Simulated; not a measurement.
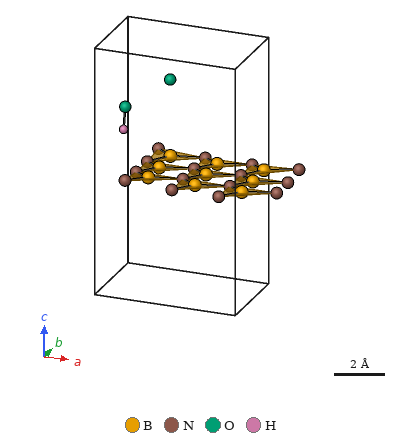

**Figure 1.** The structure as given in the input (polyhedral view of the cell of the calculation, with the vacuum cut short, seen slightly off an axis; polyhedra are completed across the faces of the cell). An atom can appear more than once, as a periodic image.

# Nudged elastic band, with input and output: B9HN9O2 (part 1 of 4)

B9HN9O2 (slab, 21 atoms in the cell), computed with DFT PBE, scalar-relativistic, plane waves, PAW, spin-polarised.

It belongs to a series of runs on one base structure; here: band between the two ends.

The input:
```yaml
crystal:
  lattice:
    - [7.53, 0.0, 0.0]
    - [-3.765, 6.521171, 0.0]
    - [0.0, 0.0, 11.0]
  atoms:
    - { symbol: B, position: [-0.02795611, -0.02331832, 0.0780042] }
    - { symbol: "N", position: [0.19532074, 0.08844607, 0.08464881] }
    - { symbol: B, position: [-0.02693927, 0.31073772, 0.07600602] }
    - { symbol: "N", position: [0.19541239, 0.42175659, 0.07632818] }
    - { symbol: B, position: [-0.02670252, 0.64387828, 0.0758542] }
    - { symbol: "N", position: [0.19534382, 0.75496821, 0.07558451] }
    - { symbol: B, position: [0.30718022, -0.02337044, 0.07924237] }
    - { symbol: "N", position: [0.52882931, 0.08845234, 0.07550584] }
    - { symbol: B, position: [0.30710459, 0.31173568, 0.07809832] }
    - { symbol: "N", position: [0.52872877, 0.42175942, 0.0761786] }
    - { symbol: B, position: [0.30661847, 0.6442199, 0.0756203] }
    - { symbol: "N", position: [0.52871561, 0.7550763, 0.07547462] }
    - { symbol: B, position: [0.63956657, -0.02282282, 0.07555932] }
    - { symbol: "N", position: [0.86203389, 0.08838156, 0.07625285] }
    - { symbol: B, position: [0.63990951, 0.31049236, 0.07584762] }
    - { symbol: "N", position: [0.86206249, 0.42173175, 0.07541768] }
    - { symbol: B, position: [0.63971087, 0.64406707, 0.07566504] }
    - { symbol: "N", position: [0.86202482, 0.75505546, 0.0761174] }
    - { symbol: O, position: [0.3047734, 0.97971935, 0.36641997], spin: 0.41 }
    - { symbol: O, position: [0.19937271, 1.07906479, 0.36354206], spin: 0.13 }
    - { symbol: H, position: [0.18331233, 1.09667072, 0.27499588] }
magnetization:
  spin_polarized: true
basis:
  ecutwfc: 420.0
kpoints:
  mp_grid: { grid: [2, 2, 1] }
hamiltonian:
  xc: pbe
scf:
  occupations: { method: gaussian, width: 0.05 }
  lower_state_search: "off"
neb:
  images: 5
  f_tol: 0.05
  initial_path: idpp
  max_iterations: 62
  final_atoms:
    - { symbol: B, position: [-0.02670251, -0.02278837, 0.0758542] }
    - { symbol: "N", position: [0.19534383, 0.08830156, 0.07558451] }
    - { symbol: B, position: [-0.0279561, 0.31001503, 0.0780042] }
    - { symbol: "N", position: [0.19532075, 0.42177942, 0.08464881] }
    - { symbol: B, position: [-0.02693926, 0.64407107, 0.07600602] }
    - { symbol: "N", position: [0.1954124, 0.75508994, 0.07632818] }
    - { symbol: B, position: [0.30661848, -0.02244675, 0.0756203] }
    - { symbol: "N", position: [0.52871562, 0.08840965, 0.07547462] }
    - { symbol: B, position: [0.30718023, 0.30996291, 0.07924237] }
    - { symbol: "N", position: [0.52882932, 0.42178569, 0.07550584] }
    - { symbol: B, position: [0.3071046, 0.64506903, 0.07809832] }
    - { symbol: "N", position: [0.52872878, 0.75509277, 0.0761786] }
    - { symbol: B, position: [0.63971088, -0.02259958, 0.07566504] }
    - { symbol: "N", position: [0.86202483, 0.08838881, 0.0761174] }
    - { symbol: B, position: [0.63956658, 0.31051053, 0.07555932] }
    - { symbol: "N", position: [0.8620339, 0.42171491, 0.07625285] }
    - { symbol: B, position: [0.63990952, 0.64382571, 0.07584762] }
    - { symbol: "N", position: [0.8620625, 0.7550651, 0.07541768] }
    - { symbol: O, position: [0.30477341, 1.3130527, 0.36641997] }
    - { symbol: O, position: [0.19937272, 1.41239814, 0.36354206] }
    - { symbol: H, position: [0.18331234, 1.43000407, 0.27499588] }
  order_check: true
```

Run on 2 threads of Intel Xeon @ 2.60GHz (Ice Lake), 24 GiB of memory available, shared host.

Launch command:
```bash
dft run input.yaml --threads 2 --pin off --max-ram 5120MiB --backend cpu --events-out ev --progress --plain --runs-dir out
```

Output:
```
Warning: neb: disabling space-group detection — the band's intermediate images generally break the endpoint symmetry, so no spatial operation reduces the k-mesh or symmetrises the density, except that a semilocal band can use its path's symmetry ahead of convergence; time reversal is kept, so that k and −k are solved as one point where they differ and the mesh holds both, and exact exchange and, on two spinor components, a DFT+U term hold to it where the run has them: on two components no moment then forms, and a state that bears one, which a typed moment (crystal.atoms[].spin; refused beside efield: under a hybrid functional) reaches, can lie lower, under hf by electronvolts; crystal.symmetry.detect: false (a key that needs symmetry detection or time reversal refuses this as the deck is read) with time_reversal: false beside it drops time reversal too
Engine: dft, x86_64-unknown-linux-gnu
Pseudopotentials: kind: paw
Pseudopotential: B, paw, valence charge 3, recommended cutoff 420 eV (normal), B.paw
Pseudopotential: N, paw, valence charge 5, recommended cutoff 420 eV (normal), N.paw
Pseudopotential: O, paw, valence charge 6, recommended cutoff 420 eV (normal), O.paw
Pseudopotential: H, paw, valence charge 1, recommended cutoff 420 eV (normal), H.paw
Functional definition: PBE
  parameter kappa = 0.804
  parameter beta = 0.06672455060314922
  exchange = pbe_x(kappa = kappa, mu = beta*pi^2/3)
  correlation = pbe_c(beta = beta)
parallel-image band execution: 2 concurrent image workers
NEB image 0
Crystal: 21 atoms, lattice volume = 540.149 Å³
Basis set: ecut = 420 eV, 10609 PW (Γ), exchange–correlation on 108×108×150 points (8 copies of the dense FFT grid, shifted against one another)
Bands: 64, of which v1, the nominal top of the filled ones, is band 43 counted from 1 (42 counted from 0)
Symmetry: 1 space group operations
k-points: 4
Non-local potential: B, projectors of the file, l = 0: 2, l = 1: 2, l = 2: 1
Non-local potential: N, projectors of the file, l = 0: 2, l = 1: 2, l = 2: 1
Non-local potential: O, projectors of the file, l = 0: 2, l = 1: 2, l = 2: 1
Non-local potential: H, projectors of the file, l = 0: 2, l = 1: 1
PAW form: soft (Blöchl's): semilocal exchange-correlation on the pseudo side does not see the compensation charge
PAW one-centre angular grid: B, 110 points (default); XC on 64 Gauss nodes
PAW one-centre angular grid: N, 110 points (default); XC on 64 Gauss nodes
PAW one-centre angular grid: O, 110 points (default); XC on 64 Gauss nodes
PAW one-centre angular grid: H, 110 points (default); XC on 64 Gauss nodes
Starting moments: Σ|m| = 0.54 μB on 2 of 21 sites
Initial wavefunctions: pseudopotential atomic-orbital guess
Functional: x = pbe(κ = 0.804, μ = 0.2195149727645171), c = pbe(β = 0.06672455060314922)
SCF iter   1: F=—  HF=-6044.433561 eV  |F-HF|=—  |Δ(HF+E_count)|=         —  Δρ=4.96e-2 (↑4.96e-2 ↓4.86e-2)  dr2=4.83e1  dr2_m=5.29e-1  M=1.000 μB ∫|m|=1.017 μB  β_m=1.00  ethr=3.10e-3  ⟨swp⟩=7.0  Hψ=2403  notcnv=0  defer=26
preconditioner: auto → Resta (q_TF=auto, 2.005 Å⁻¹)  ε∞=1.8  [insulator: Δε(μ)=0.460 eV  Ē_g=16.386 eV  σ=0.050 eV  W_gap=1.00  n_scr=72 (ndim 8)  ℏωp=14.6 eV  f_vac=0.556  D(μ)=0.00/eV (n_scr^D=0)  ε∞_Penn≈1.8  vacuum switching on, ρ_ref=1.9e-2 e/Å³]
spin=Collinear: Resta preconditioning applied to the charge; magnetization (m = ρ↑ − ρ↓) channel mixes plain (no charge-response kernel on spin).
SCF iter   2: F=—  HF=-6031.621781 eV  |F-HF|=—  |Δ(HF+E_count)|=    1.28e1  Δρ=2.38e-2 (↑2.38e-2 ↓2.37e-2)  dr2=1.09e1  dr2_m=1.14e-2  M=1.000 μB ∫|m|=1.051 μB  β_m=1.00  ethr=3.10e-3  ⟨swp⟩=2.8  Hψ=1041  notcnv=0  defer=120
SCF iter   3: F=—  HF=-6028.208156 eV  |F-HF|=—  |Δ(HF+E_count)|=    3.41e0  Δρ=1.18e-2 (↑1.18e-2 ↓1.18e-2)  dr2=1.77e0  dr2_m=5.59e-4  M=1.000 μB ∫|m|=1.055 μB  β_m=1.00  ethr=3.10e-3  ⟨swp⟩=3.4  Hψ=986  notcnv=0  defer=119
SCF iter   4: F=—  HF=-6027.692036 eV  |F-HF|=—  |Δ(HF+E_count)|=   5.16e-1  Δρ=2.33e-3 (↑2.23e-3 ↓2.33e-3)  dr2=5.11e-2  dr2_m=2.88e-4  M=1.000 μB ∫|m|=1.056 μB  β_m=0.30  ethr=2.08e-3  ⟨swp⟩=3.2  Hψ=989  notcnv=0  defer=118
SCF iter   5: F=—  HF=-6027.715386 eV  |F-HF|=—  |Δ(HF+E_count)|=   2.33e-2  Δρ=1.30e-3 (↑1.29e-3 ↓1.30e-3)  dr2=1.74e-2  dr2_m=3.77e-5  M=1.000 μB ∫|m|=1.058 μB  β_m=1.00  ethr=6.01e-5  ⟨swp⟩=2.0  Hψ=647  notcnv=0  defer=118
SCF iter   6: F=—  HF=-6027.730132 eV  |F-HF|=—  |Δ(HF+E_count)|=   1.47e-2  Δρ=3.25e-4 (↑3.25e-4 ↓2.99e-4)  dr2=1.18e-3  dr2_m=9.46e-6  M=1.000 μB ∫|m|=1.056 μB  β_m=1.00  ethr=2.05e-5  ⟨swp⟩=2.0  Hψ=755  notcnv=0  defer=118
SCF iter   7: F=—  HF=-6027.735029 eV  |F-HF|=—  |Δ(HF+E_count)|=   4.90e-3  Δρ=1.52e-4 (↑1.52e-4 ↓1.30e-4)  dr2=2.01e-4  dr2_m=7.40e-6  M=1.000 μB ∫|m|=1.057 μB  β_m=0.30  ethr=1.39e-6  ⟨swp⟩=2.0  Hψ=665  notcnv=0  defer=118
Mixer restart at iter 7: flushing history
spin-set hold released at iteration 7 (site moments contracting): the magnetisation degrees of freedom join the quasi-Newton model from the next iteration; the mixer history was flushed
SCF iter   8: F=—  HF=-6027.737528 eV  |F-HF|=—  |Δ(HF+E_count)|=   2.50e-3  Δρ=1.04e-4 (↑1.04e-4 ↓8.94e-5)  dr2=8.42e-5  dr2_m=7.61e-6  M=1.000 μB ∫|m|=1.057 μB  β_m=0.65  ethr=2.37e-7  ⟨swp⟩=2.0  Hψ=732  notcnv=0  defer=118
SCF iter   9: F=—  HF=-6027.739891 eV  |F-HF|=—  |Δ(HF+E_count)|=   2.36e-3  Δρ=4.28e-5 (↑4.28e-5 ↓2.22e-5)  dr2=1.04e-5  dr2_m=2.22e-6  M=1.000 μB ∫|m|=1.057 μB  β_m=0.61  ethr=9.90e-8  ⟨swp⟩=3.0  Hψ=904  notcnv=0  defer=118
SCF iter  10: F=—  HF=-6027.739851 eV  |F-HF|=—  |Δ(HF+E_count)|=   4.04e-5  Δρ=1.74e-5 (↑1.00e-5 ↓1.74e-5)  dr2=9.87e-7  dr2_m=7.75e-7  M=1.000 μB ∫|m|=1.057 μB  β_m=0.71  ethr=1.23e-8  ⟨swp⟩=2.2  Hψ=810  notcnv=0  defer=118
SCF iter  11: F=—  HF=-6027.739851 eV  |F-HF|=—  |Δ(HF+E_count)|=   7.99e-7  Δρ=1.01e-5 (↑9.10e-6 ↓1.01e-5)  dr2=1.49e-6  dr2_m=4.29e-8  M=1.000 μB ∫|m|=1.057 μB  β_m=0.57  ethr=1.16e-9  ⟨swp⟩=2.9  Hψ=848  notcnv=0  defer=118
iter 12 did not close the SCF: its close was put off for a magnetic moment that had not settled (scf_convergence_deferred on its scf_iter line)
SCF iter  12: F=-6027.739851 eV  HF=-6027.739851 eV  |F-HF|=3.89e-8  |Δ(HF+E_count)|=   2.48e-7  Δρ=3.77e-6 (↑1.88e-6 ↓3.77e-6)  dr2=7.13e-8  dr2_m=2.63e-8  M=1.000 μB ∫|m|=1.057 μB  β_m=0.56  ethr=1.18e-10  ⟨swp⟩=3.2  Hψ=1840  notcnv=0
SCF iter  13: F=-6027.739851 eV  HF=-6027.739851 eV  |F-HF|=1.11e-9  |Δ(HF+E_count)|=   7.09e-9  Δρ=8.03e-7 (↑7.56e-7 ↓8.03e-7)  dr2=3.04e-9  dr2_m=2.21e-9  M=1.000 μB ∫|m|=1.057 μB  ethr=8.39e-11  ⟨swp⟩=2.0  Hψ=1476  notcnv=0
SCF 1 converged in 13 iterations: F = -6027.739851 eV  dr2 = 3.04e-9
  greatest PAW one-centre occupation: 0.882 electrons in one spin orbital (limit 2), on the O atom at site 18 (counted from 0), in its partial waves of l = 0
NSCF: frozen V_eff on 4 k-points
NEB image 6
SCF iter   1: F=—  HF=-6044.433698 eV  |F-HF|=—  |Δ(HF+E_count)|=         —  Δρ=4.96e-2 (↑4.96e-2 ↓4.86e-2)  dr2=4.83e1  dr2_m=5.29e-1  M=1.000 μB ∫|m|=1.017 μB  β_m=1.00  ethr=3.10e-3  ⟨swp⟩=7.0  Hψ=2395  notcnv=0  defer=23
spin=Collinear: Resta preconditioning applied to the charge; magnetization (m = ρ↑ − ρ↓) channel mixes plain (no charge-response kernel on spin).
SCF iter   2: F=—  HF=-6031.621640 eV  |F-HF|=—  |Δ(HF+E_count)|=    1.28e1  Δρ=2.38e-2 (↑2.38e-2 ↓2.37e-2)  dr2=1.09e1  dr2_m=1.14e-2  M=1.000 μB ∫|m|=1.051 μB  β_m=1.00  ethr=3.10e-3  ⟨swp⟩=2.8  Hψ=1041  notcnv=0  defer=120
SCF iter   3: F=—  HF=-6028.207944 eV  |F-HF|=—  |Δ(HF+E_count)|=    3.41e0  Δρ=1.18e-2 (↑1.18e-2 ↓1.17e-2)  dr2=1.77e0  dr2_m=5.57e-4  M=1.000 μB ∫|m|=1.054 μB  β_m=1.00  ethr=3.10e-3  ⟨swp⟩=3.6  Hψ=998  notcnv=0  defer=119
SCF iter   4: F=—  HF=-6027.692659 eV  |F-HF|=—  |Δ(HF+E_count)|=   5.15e-1  Δρ=2.38e-3 (↑2.29e-3 ↓2.38e-3)  dr2=5.19e-2  dr2_m=2.76e-4  M=1.000 μB ∫|m|=1.056 μB  β_m=0.30  ethr=2.09e-3  ⟨swp⟩=3.2  Hψ=988  notcnv=0  defer=118
SCF iter   5: F=—  HF=-6027.715370 eV  |F-HF|=—  |Δ(HF+E_count)|=   2.27e-2  Δρ=1.31e-3 (↑1.30e-3 ↓1.31e-3)  dr2=1.76e-2  dr2_m=3.62e-5  M=1.000 μB ∫|m|=1.056 μB  β_m=1.00  ethr=6.10e-5  ⟨swp⟩=2.1  Hψ=697  notcnv=0  defer=118
[...]
Mixer restart at iter 12: flushing history
spin-set hold released at iteration 12 (site moments contracting): the magnetisation degrees of freedom join the quasi-Newton model from the next iteration; the mixer history was flushed
NSCF: frozen V_eff on 4 k-points
NEB end point (image 0): max|allowed force component| = 1.899e-2 eV/Å (the criterion of neb.relax_end_points is 1.000e-2)
NEB end point (image 6): max|allowed force component| = 1.903e-2 eV/Å (the criterion of neb.relax_end_points is 1.000e-2)
NEB image 1
preconditioner: auto → Resta (q_TF=auto, 2.005 Å⁻¹)  ε∞=1.8  [insulator: Δε(μ)=0.459 eV  Ē_g=16.405 eV  σ=0.050 eV  W_gap=1.00  n_scr=72 (ndim 8)  ℏωp=14.6 eV  f_vac=0.555  D(μ)=0.00/eV (n_scr^D=0)  ε∞_Penn≈1.8  vacuum switching on, ρ_ref=2.0e-2 e/Å³]
spin=Collinear: Resta preconditioning applied to the charge; magnetization (m = ρ↑ − ρ↓) channel mixes plain (no charge-response kernel on spin).
Mixer restart at iter 8: flushing history
spin-set hold released at iteration 8 (site moments contracting): the magnetisation degrees of freedom join the quasi-Newton model from the next iteration; the mixer history was flushed
  greatest PAW one-centre occupation: 0.881 electrons in one spin orbital (limit 2), on the O atom at site 18 (counted from 0), in its partial waves of l = 0
NEB image 2
preconditioner: auto → Resta (q_TF=auto, 2.005 Å⁻¹)  ε∞=1.8  [insulator: Δε(μ)=0.458 eV  Ē_g=16.413 eV  σ=0.050 eV  W_gap=1.00  n_scr=72 (ndim 8)  ℏωp=14.6 eV  f_vac=0.554  D(μ)=0.00/eV (n_scr^D=0)  ε∞_Penn≈1.8  vacuum switching on, ρ_ref=2.0e-2 e/Å³]
spin=Collinear: Resta preconditioning applied to the charge; magnetization (m = ρ↑ − ρ↓) channel mixes plain (no charge-response kernel on spin).
Mixer restart at iter 8: flushing history
spin-set hold released at iteration 8 (site moments contracting): the magnetisation degrees of freedom join the quasi-Newton model from the next iteration; the mixer history was flushed
NEB image 3
preconditioner: auto → Resta (q_TF=auto, 2.005 Å⁻¹)  ε∞=1.8  [insulator: Δε(μ)=0.457 eV  Ē_g=16.414 eV  σ=0.050 eV  W_gap=1.00  n_scr=72 (ndim 8)  ℏωp=14.6 eV  f_vac=0.553  D(μ)=0.00/eV (n_scr^D=0)  ε∞_Penn≈1.8  vacuum switching on, ρ_ref=2.0e-2 e/Å³]
spin=Collinear: Resta preconditioning applied to the charge; magnetization (m = ρ↑ − ρ↓) channel mixes plain (no charge-response kernel on spin).
Mixer restart at iter 8: flushing history
spin-set hold released at iteration 8 (site moments contracting): the magnetisation degrees of freedom join the quasi-Newton model from the next iteration; the mixer history was flushed
NEB image 4
preconditioner: auto → Resta (q_TF=auto, 2.005 Å⁻¹)  ε∞=1.8  [insulator: Δε(μ)=0.458 eV  Ē_g=16.416 eV  σ=0.050 eV  W_gap=1.00  n_scr=72 (ndim 8)  ℏωp=14.6 eV  f_vac=0.553  D(μ)=0.00/eV (n_scr^D=0)  ε∞_Penn≈1.8  vacuum switching on, ρ_ref=2.0e-2 e/Å³]
spin=Collinear: Resta preconditioning applied to the charge; magnetization (m = ρ↑ − ρ↓) channel mixes plain (no charge-response kernel on spin).
Mixer restart at iter 8: flushing history
spin-set hold released at iteration 8 (site moments contracting): the magnetisation degrees of freedom join the quasi-Newton model from the next iteration; the mixer history was flushed
NEB image 5
preconditioner: auto → Resta (q_TF=auto, 2.005 Å⁻¹)  ε∞=1.8  [insulator: Δε(μ)=0.459 eV  Ē_g=16.409 eV  σ=0.050 eV  W_gap=1.00  n_scr=72 (ndim 8)  ℏωp=14.6 eV  f_vac=0.554  D(μ)=0.00/eV (n_scr^D=0)  ε∞_Penn≈1.8  vacuum switching on, ρ_ref=2.0e-2 e/Å³]
spin=Collinear: Resta preconditioning applied to the charge; magnetization (m = ρ↑ − ρ↓) channel mixes plain (no charge-response kernel on spin).
Mixer restart at iter 8: flushing history
spin-set hold released at iteration 8 (site moments contracting): the magnetisation degrees of freedom join the quasi-Newton model from the next iteration; the mixer history was flushed
NEB iter   1: max|band force component| = 1.875e0 eV/Å  barrier→ = 0.1363 eV  barrier← = 0.1363 eV  Δτ_max = 0.1573 Å  (100 SCF iters)
  M     (μB):  +1.0000  +1.0000  +1.0000  +1.0000  +1.0000  +1.0000  +1.0000
  M_abs (μB):   1.0588   1.0578   1.0577   1.0577   1.0572   1.0573   1.0588
NEB image 1
Initial density: handed on by an earlier stage of this run
Starting moments: Σ|m| = 0.54 μB on 2 of 21 sites; this step starts from the density that it was given
Initial wavefunctions: those handed on with the density
preconditioner: auto → Resta (q_TF=auto, 2.005 Å⁻¹)  ε∞=2.1  [insulator: Δε(μ)=1.342 eV  Ē_g=14.168 eV  σ=0.050 eV  W_gap=1.00  n_scr=72 (ndim 8)  ℏωp=14.6 eV  f_vac=0.603  D(μ)=0.00/eV (n_scr^D=0)  ε∞_Penn≈2.1  vacuum switching on, ρ_ref=1.5e-2 e/Å³]
spin=Collinear: Resta preconditioning applied to the charge; magnetization (m = ρ↑ − ρ↓) channel mixes plain (no charge-response kernel on spin).
NEB image 2
preconditioner: auto → Resta (q_TF=auto, 2.005 Å⁻¹)  ε∞=2.1  [insulator: Δε(μ)=1.450 eV  Ē_g=14.156 eV  σ=0.050 eV  W_gap=1.00  n_scr=72 (ndim 8)  ℏωp=14.6 eV  f_vac=0.603  D(μ)=0.00/eV (n_scr^D=0)  ε∞_Penn≈2.1  vacuum switching on, ρ_ref=1.5e-2 e/Å³]
spin=Collinear: Resta preconditioning applied to the charge; magnetization (m = ρ↑ − ρ↓) channel mixes plain (no charge-response kernel on spin).
NEB image 3
preconditioner: auto → Resta (q_TF=auto, 2.005 Å⁻¹)  ε∞=2.1  [insulator: Δε(μ)=1.436 eV  Ē_g=14.149 eV  σ=0.050 eV  W_gap=1.00  n_scr=72 (ndim 8)  ℏωp=14.6 eV  f_vac=0.601  D(μ)=0.00/eV (n_scr^D=0)  ε∞_Penn≈2.1  vacuum switching on, ρ_ref=1.5e-2 e/Å³]
spin=Collinear: Resta preconditioning applied to the charge; magnetization (m = ρ↑ − ρ↓) channel mixes plain (no charge-response kernel on spin).
NEB image 4
preconditioner: auto → Resta (q_TF=auto, 2.005 Å⁻¹)  ε∞=2.1  [insulator: Δε(μ)=1.322 eV  Ē_g=14.151 eV  σ=0.050 eV  W_gap=1.00  n_scr=72 (ndim 8)  ℏωp=14.6 eV  f_vac=0.601  D(μ)=0.00/eV (n_scr^D=0)  ε∞_Penn≈2.1  vacuum switching on, ρ_ref=1.5e-2 e/Å³]
spin=Collinear: Resta preconditioning applied to the charge; magnetization (m = ρ↑ − ρ↓) channel mixes plain (no charge-response kernel on spin).
NEB image 5
preconditioner: auto → Resta (q_TF=auto, 2.005 Å⁻¹)  ε∞=2.1  [insulator: Δε(μ)=1.253 eV  Ē_g=14.157 eV  σ=0.050 eV  W_gap=1.00  n_scr=72 (ndim 8)  ℏωp=14.6 eV  f_vac=0.603  D(μ)=0.00/eV (n_scr^D=0)  ε∞_Penn≈2.1  vacuum switching on, ρ_ref=1.5e-2 e/Å³]
spin=Collinear: Resta preconditioning applied to the charge; magnetization (m = ρ↑ − ρ↓) channel mixes plain (no charge-response kernel on spin).
NEB iter   2: max|band force component| = 1.009e0 eV/Å  barrier→ = 0.0818 eV  barrier← = 0.0818 eV  Δτ_max = 0.1713 Å  (50 SCF iters)
[... from here on the SCF iterations and repeated set-up lines of each step are left out, up to the last step ...]
NEB image 1
NEB image 2
NEB image 3
NEB image 4
NEB image 5
NEB iter   3: max|band force component| = 3.888e-1 eV/Å  barrier→ = 0.0552 eV  barrier← = 0.0552 eV  CI = image 3  Δτ_max = 0.1476 Å  (48 SCF iters)
NEB image 1
NEB image 2
NEB image 3
NEB image 4
NEB image 5
NEB iter   4: max|band force component| = 2.737e-1 eV/Å  barrier→ = 0.0522 eV  barrier← = 0.0522 eV  CI = image 3  Δτ_max = 0.0802 Å  (48 SCF iters)
  M     (μB):  +1.0000  +1.0000  +1.0000  +1.0000  +1.0000  +1.0000  +1.0000
  M_abs (μB):   1.0588   1.0582   1.0581   1.0581   1.0576   1.0584   1.0588
```

The PBE path search behind this (21 atoms in its input) took 9.1 min on 2 threads of Intel Xeon at 2.6 GHz (Ice Lake). The machine was shared with other jobs. The program was a development build.
